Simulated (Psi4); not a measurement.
## CH2NOSi: property calculation

The run: property calculation of CH2NOSi, multiplicity 2, SMILES O=C=N[SiH2]. Method and program: B3LYP/pcseg-0, UKS (Psi4 1.11).

The geometry comes from this level: PBE0-D4/def2-TZVP.

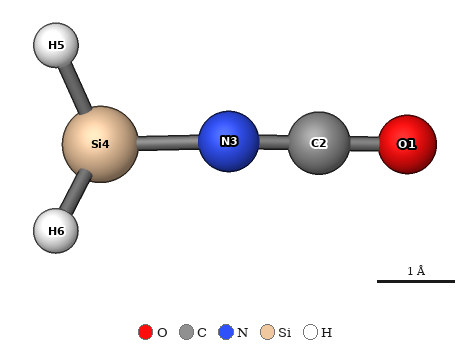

The structure as given in the input (ball-and-stick view, seen on its broad side; atoms are numbered from 1 in the order of the input).

### The input (ch2nosi.dat)
```
memory 1.6 GB

molecule m {
  0 2
  O      1.089700    -2.025700     1.610400
  C      0.648500    -1.177800     0.945400
  N      0.216300    -0.284900     0.279200
  Si    -0.683300     0.591600    -0.875300
  H      0.261300     1.214200    -1.839100
  H     -1.490500     1.618700    -0.166800
  units angstrom
  symmetry c1
}

set {
  reference uks
  puream true
  scf_type pk
  dft_radial_points 99
  dft_spherical_points 590
  maxiter 100
}

e, wfn = energy('b3lyp/pcseg-0', return_wfn=True)
oeprop(wfn, 'DIPOLE', 'QUADRUPOLE', 'MULLIKEN_CHARGES', 'LOWDIN_CHARGES', title='B3LYP')
```

Launch command:
```bash
psi4 -i ch2nosi.dat -o ch2nosi.out -n 1
```

### Output
```
Psi4 1.11 release

   => Loading Basis Set <=

    Name: PCSEG-0
    Role: ORBITAL
    Keyword: BASIS

         ---------------------------------------------------------
                                   SCF
                              UKS Reference
                        1 Threads,   1525 MiB Core
         ---------------------------------------------------------

  ==> Geometry <==

    Molecular point group: c1
    Full point group: C1

    Geometry (in Angstrom), charge = 0, multiplicity = 2:

       Center              X                  Y                   Z               Mass
    ------------   -----------------  -----------------  -----------------  -----------------
         O            0.980170773317    -1.593452288643     1.408944869143    15.994914619570
         C            0.538970773317    -0.745552288643     0.743944869143    12.000000000000
         N            0.106770773317     0.147347711357     0.077744869143    14.003074004430
         SI          -0.792829226683     1.023847711357    -1.076755130857    27.976926534650
         H            0.151770773317     1.646447711357    -2.040555130857     1.007825032230
         H           -1.600029226683     2.050947711357    -0.368255130857     1.007825032230

  Running in c1 symmetry.

  Rotational constants: A =      3.74352  B =      0.08632  C =      0.08563 [cm^-1]
  Rotational constants: A = 112227.88178  B =   2587.75722  C =   2567.07956 [MHz]
  Nuclear repulsion =  130.138313311121266

  Charge       = 0
  Multiplicity = 2
  Electrons    = 37
  Nalpha       = 19
  Nbeta        = 18

  ==> Algorithm <==

  SCF Algorithm Type is PK.
  DIIS enabled.
  MOM disabled.
  Fractional occupation disabled.
  Guess Type is SAD.
  Energy threshold   = 1.00e-06
  Density threshold  = 1.00e-06
  Integral threshold = 1.00e-12

  ==> Primary Basis <==

  Basis Set: PCSEG-0
    Blend: PCSEG-0
    Number of shells: 26
    Number of basis functions: 44
    Number of Cartesian functions: 44
    Spherical Harmonics?: true
    Max angular momentum: 1

  ==> DFT Potential <==

   => LibXC <=

    Version 7.1.2

   => Composite Functional: B3LYP <=

    B3LYP Hyb-GGA Exchange-Correlation Functional

    Deriv               =              1
    GGA                 =           TRUE
    Meta                =          FALSE

    Exchange Hybrid     =           TRUE
    MP2 Hybrid          =          FALSE

   => Exchange Functionals <=

    0.0800   Slater exchange
    0.7200         Becke 88

   => Exact (HF) Exchange <=

    0.2000               HF

   => Correlation Functionals <=

    0.1900   Vosko, Wilk & Nusair (VWN5_RPA)
    0.8100   Lee, Yang & Parr

   => LibXC Density Thresholds  <==

    XC_HYB_GGA_XC_B3LYP:  1.00E-15

   => Molecular Quadrature <=

    Radial Scheme          =       TREUTLER
    Pruning Scheme         =           NONE
    Nuclear Scheme         =       TREUTLER

    Blocking Scheme        =         OCTREE
    BS radius alpha        =              1
    Pruning alpha          =              1
    Radial Points          =             99
    Spherical Points       =            590
    Total Points           =         333812
    Total Blocks           =           2452
    Max Points             =            256
    Max Functions          =             42
    Weights Tolerance      =       1.00E-15

  ==> Integral Setup <==

  Using in-core PK algorithm.
   Calculation information:
      Number of atoms:                   6
      Number of AO shells:              26
      Number of primitives:             48
      Number of atomic orbitals:        44
      Number of basis functions:        44

      Integral cutoff                 1.00e-12
      Number of threads:                 1

  Performing in-core PK
  Using 981090 doubles for integral storage.
  We computed 52878 shell quartets total.
  Whereas there are 61776 unique shell quartets.

  ==> DiskJK: Disk-Based J/K Matrices <==

    J tasked:                  Yes
    K tasked:                  Yes
    wK tasked:                  No
    Memory [MiB]:              822
    Schwarz Cutoff:          1E-12

  Cached 100.0% of DFT collocation blocks in 0.314 [GiB].

  Minimum eigenvalue in the overlap matrix is 2.3987265672E-03.
  Reciprocal condition number of the overlap matrix is 6.2028047646E-04.
    Using symmetric orthogonalization.

  ==> Pre-Iterations <==

  SCF Guess: Superposition of Atomic Densities via on-the-fly atomic UHF (no occupation information).

   -------------------------
    Irrep   Nso     Nmo
   -------------------------
     A         44      44
   -------------------------
    Total      44      44
   -------------------------

  ==> Iterations <==

                        Total Energy        Delta E     RMS |[F,P]|

   @UKS iter SAD:  -457.62183517738913   -4.57622e+02   0.00000e+00
   @UKS iter   1:  -457.78872383032274   -1.66889e-01   1.54420e-02 DIIS/ADIIS
   @UKS iter   2:  -457.56405067052884    2.24673e-01   2.18617e-02 DIIS/ADIIS
   @UKS iter   3:  -457.95530222090446   -3.91252e-01   2.20974e-03 DIIS/ADIIS
   @UKS iter   4:  -457.95575597944850   -4.53759e-04   2.21237e-03 DIIS/ADIIS
   @UKS iter   5:  -457.95939317309569   -3.63719e-03   4.15532e-04 DIIS/ADIIS
   @UKS iter   6:  -457.95953622141138   -1.43048e-04   7.81885e-05 DIIS
   @UKS iter   7:  -457.95954417966846   -7.95826e-06   1.56418e-05 DIIS
   @UKS iter   8:  -457.95954459238277   -4.12714e-07   3.87696e-06 DIIS
   @UKS iter   9:  -457.95954464029842   -4.79156e-08   1.02185e-06 DIIS
   @UKS iter  10:  -457.95954464381703   -3.51861e-09   3.42525e-07 DIIS
  Energy and wave function converged.

  ==> Post-Iterations <==

   Electrons on quadrature grid:
      Nalpha   =   19.0000000494 ; deviation = 4.941e-08
      Nbeta    =   17.9999999899 ; deviation = -1.010e-08
      Ntotal   =   37.0000000393 ; deviation = 3.931e-08

   @Spin Contamination Metric:   8.882712746E-04
   @S^2 Expected:                7.500000000E-01
   @S^2 Observed:                7.508882713E-01
   @S   Expected:                5.000000000E-01
   @S   Observed:                5.000000000E-01

    Orbital Energies [Eh]
    ---------------------

    Alpha Occupied:

       1A    -66.138001     2A    -19.200116     3A    -14.360791
       4A    -10.337179     5A     -5.262948     6A     -3.704905
       7A     -3.702967     8A     -3.700619     9A     -1.147154
      10A     -0.964822    11A     -0.646722    12A     -0.503184
      13A     -0.491421    14A     -0.487498    15A     -0.472266
      16A     -0.395126    17A     -0.343114    18A     -0.308912
      19A     -0.225776

    Alpha Virtual:

      20A      0.015819    21A      0.023126    22A      0.044203
      23A      0.081177    24A      0.108060    25A      0.142801
      26A      0.203450    27A      0.458805    28A      0.509636
      29A      0.539991    30A      0.635614    31A      0.687911
      32A      0.693619    33A      0.723570    34A      0.763777
      35A      0.773624    36A      0.959375    37A      1.084431
      38A      1.203862    39A      1.204529    40A      1.240768
      41A      1.507375    42A      1.519783    43A      1.680439
      44A      2.113939

    Beta Occupied:

       1A    -66.134202     2A    -19.198421     3A    -14.359876
       4A    -10.336518     5A     -5.258748     6A     -3.700445
       7A     -3.697961     8A     -3.694508     9A     -1.144205
      10A     -0.961278    11A     -0.637804    12A     -0.499465
      13A     -0.486202    14A     -0.483230    15A     -0.460566
      16A     -0.386797    17A     -0.327315    18A     -0.306341

    Beta Virtual:

      19A     -0.125867    20A      0.029931    21A      0.030161
      22A      0.052740    23A      0.089589    24A      0.120172
      25A      0.148637    26A      0.215620    27A      0.463511
      28A      0.515356    29A      0.565946    30A      0.640221
      31A      0.690423    32A      0.698578    33A      0.730544
      34A      0.771856    35A      0.781753    36A      0.962472
      37A      1.086979    38A      1.205413    39A      1.209376
      40A      1.242829    41A      1.513612    42A      1.521181
      43A      1.684670    44A      2.115201

    Final Occupation by Irrep:
              A
    DOCC [    18 ]
    SOCC [     1 ]
    NA   [    19 ]
    NB   [    18 ]

  @UKS Final Energy:  -457.95954464381703

   => Energetics <=

    Nuclear Repulsion Energy =            130.1383133111212658
    One-Electron Energy =                -887.1870458044120369
    Two-Electron Energy =                 333.3795791971254516
    DFT Exchange-Correlation Energy =     -34.2903913476516564
    Empirical Dispersion Energy =           0.0000000000000000
    VV10 Nonlocal Energy =                  0.0000000000000000
    Total Energy =                       -457.9595446438170256

  UHF NO Occupations:
  HONO-2 :   17  A 1.9999544
  HONO-1 :   18  A 1.9996649
  HONO-0 :   19  A 1.0000000
  LUNO+0 :   20  A 0.0003351
  LUNO+1 :   21  A 0.0000456
  LUNO+2 :   22  A 0.0000387
  LUNO+3 :   23  A 0.0000127

Computation Completed

Properties will be evaluated at   0.000000,   0.000000,   0.000000 [a0]

Properties computed using the SCF density matrix

 Multipole Moments:

 ------------------------------------------------------------------------------------
     Multipole            Electronic (a.u.)      Nuclear  (a.u.)        Total (a.u.)
 ------------------------------------------------------------------------------------

 L = 1.  Multiply by 2.5417464519 to convert [e a0] to [Debye]
 Dipole X            :          0.9150918           -1.3705832           -0.4554914
 Dipole Y            :         -3.0251323            3.4804320            0.4552997
 Dipole Z            :          1.6881090           -2.2751166           -0.5870076
 Magnitude           :                                                    0.8714059

 ------------------------------------------------------------------------------------

	total time  =          5 seconds =       0.08 minutes

Properties will be evaluated at   0.000000,   0.000000,   0.000000 [a0]

Properties computed using the B3LYP density matrix

 Multipole Moments:

 ------------------------------------------------------------------------------------
     Multipole            Electronic (a.u.)      Nuclear  (a.u.)        Total (a.u.)
 ------------------------------------------------------------------------------------

 L = 1.  Multiply by 2.5417464519 to convert [e a0] to [Debye]
 Dipole X            :          0.9150918           -1.3705832           -0.4554914
 Dipole Y            :         -3.0251323            3.4804320            0.4552997
 Dipole Z            :          1.6881090           -2.2751166           -0.5870076
 Magnitude           :                                                    0.8714059

 L = 2.  Multiply by 1.3450342976 to convert [e a0^2] to [Debye ang]
 Quadrupole XX       :        -97.9003501           74.6061056          -23.2942445
 Quadrupole XY       :        105.1482098         -104.2454687            0.9027412
 Quadrupole XZ       :        -92.4009303           91.9300274           -0.4709029
 Quadrupole YY       :       -186.8484527          162.1001487          -24.7483040
 Quadrupole YZ       :        146.8979941         -145.5473417            1.3506524
 Quadrupole ZZ       :       -165.9070391          142.0395981          -23.8674411
 Traceless XX        :         52.3182639          -51.6425118            0.6757520
 Traceless YY        :        -36.6298387           35.8515312           -0.7783075
 Traceless ZZ        :        -15.6884251           15.7909806            0.1025555

 ------------------------------------------------------------------------------------
  Mulliken Charges: (a.u.)
   Center  Symbol    Alpha    Beta     Spin     Total
       1     O     4.27287  4.21310  0.05977 -0.48597
       2     C     2.67666  2.64772  0.02893  0.67562
       3     N     3.86923  3.85747  0.01176 -0.72671
       4    SI     7.07320  6.21943  0.85377  0.70737
       5     H     0.55403  0.53114  0.02290 -0.08517
       6     H     0.55401  0.53114  0.02287 -0.08515

   Total alpha = 19.00000, Total beta = 18.00000, Total charge = -0.00000

  Lowdin Charges: (a.u.)
   Center  Symbol    Alpha    Beta     Spin     Total
       1     O     4.12164  4.06207  0.05957 -0.18371
       2     C     2.87309  2.84010  0.03299  0.28682
       3     N     3.75541  3.72835  0.02706 -0.48375
       4    SI     7.12326  6.29320  0.83006  0.58353
       5     H     0.56331  0.53814  0.02517 -0.10145
       6     H     0.56329  0.53814  0.02515 -0.10144

  Total alpha = 19.00000, Total beta = 18.00000, Total charge = -0.00000

    Psi4 run time: 0:00:05.65
```

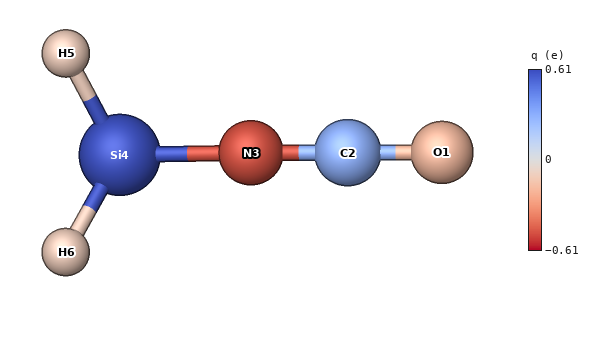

Löwdin charges, as the colour of each atom (ball-and-stick view, seen on its broad side; atoms are numbered from 1 in the order of the input). By element: O −0.18, C +0.29, N −0.48, Si +0.58 and H −0.10 e.

### Summary

```csv
quantity,value
outcome,converged
total energy,−457.959545 hartree
basis functions,44
⟨S²⟩,0.751
dipole moment,2.21 D
hardware,"1 thread of Intel Xeon (Granite Rapids), 12 GiB of memory available, shared host"
wall time,6.6 s
peak memory,0.56 GiB
```
